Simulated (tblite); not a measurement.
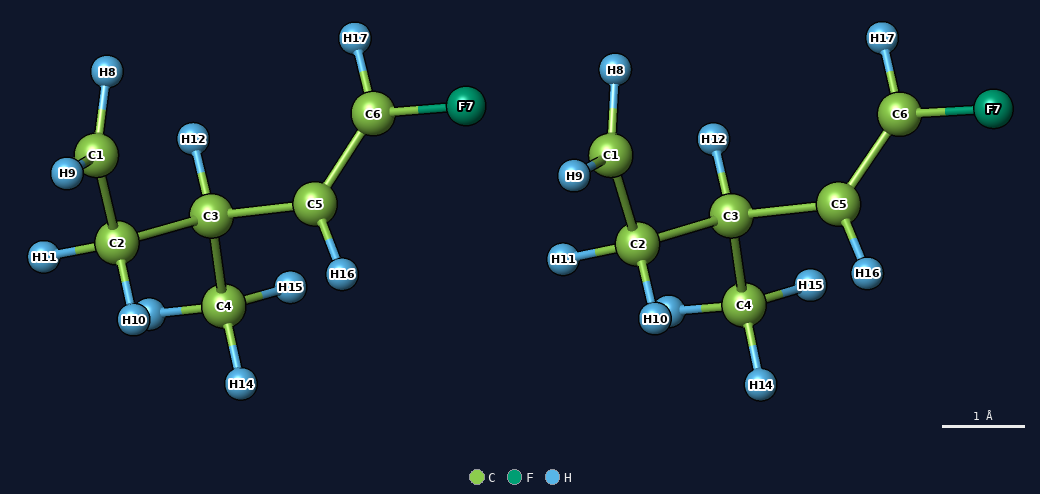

Two geometries of C6H10F (multiplicity 2), drawn at one scale. One is the start of a relaxation, the other its converged end. Style: ball-and-stick. Shown from a free direction.

These are results of tblite, GFN2-xTB geometry optimisation, gas phase, not measurements. 

> Which geometry has the lower energy?

The left one is the relaxed one. An H atom moves most after the best rigid fit: 0.16 Å. Largest moves by element: H 0.16 Å, F 0.11 Å, C 0.09 Å. Near-neighbour distances that change, for instance: C–C 1.498 → 1.471 Å, C–H 1.092 → 1.072 Å, C–C 1.516 → 1.496 Å, C–H 1.105 → 1.087 Å. Among the angles between lasting bonds that change: C–C–H 107.1° → 110.2°. After 61 geometry steps the energy has fallen by 6.18 kJ/mol.

Run time: the GFN2-xTB geometry optimisation behind this (17 atoms in its input) took 0.31 s (wall time) on one thread of Arm Neoverse V1, with a peak memory of 0.18 GiB. The host was shared, so the time is rough.
